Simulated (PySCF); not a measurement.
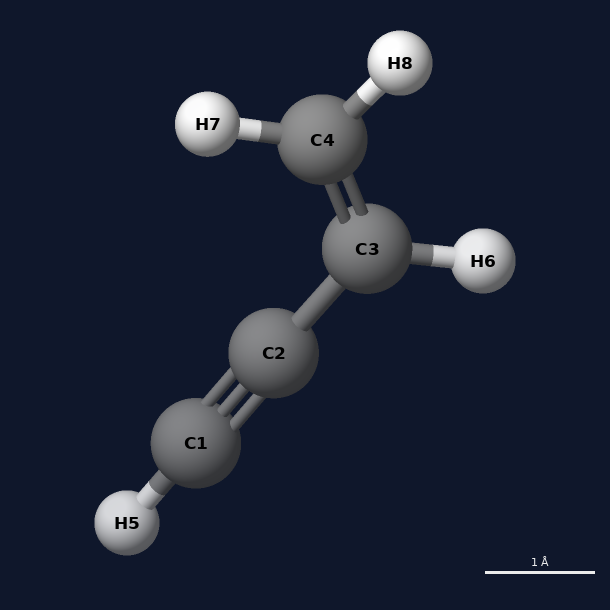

The atoms are numbered. The geometry was computed by an optimisation with PBE0-D3(BJ)/def2-SVP. No frequency run is at hand to confirm it as a minimum.

Give these bond angles: C2–C1–H5, C1–C2–C3, C2–C3–C4, C2–C3–H6, C4–C3–H6, C3–C4–H7, C3–C4–H8, H7–C4–H8.

```tsv
angle	degrees
C2–C1–H5	179.8
C1–C2–C3	178.9
C2–C3–C4	124.5
C2–C3–H6	116.0
C4–C3–H6	119.5
C3–C4–H7	121.4
C3–C4–H8	120.7
H7–C4–H8	117.9
```

The PBE0-D3(BJ)/def2-SVP geometry optimisation behind this (8 atoms in its input) took 6.2 s of wall time on one thread (processor not recorded).
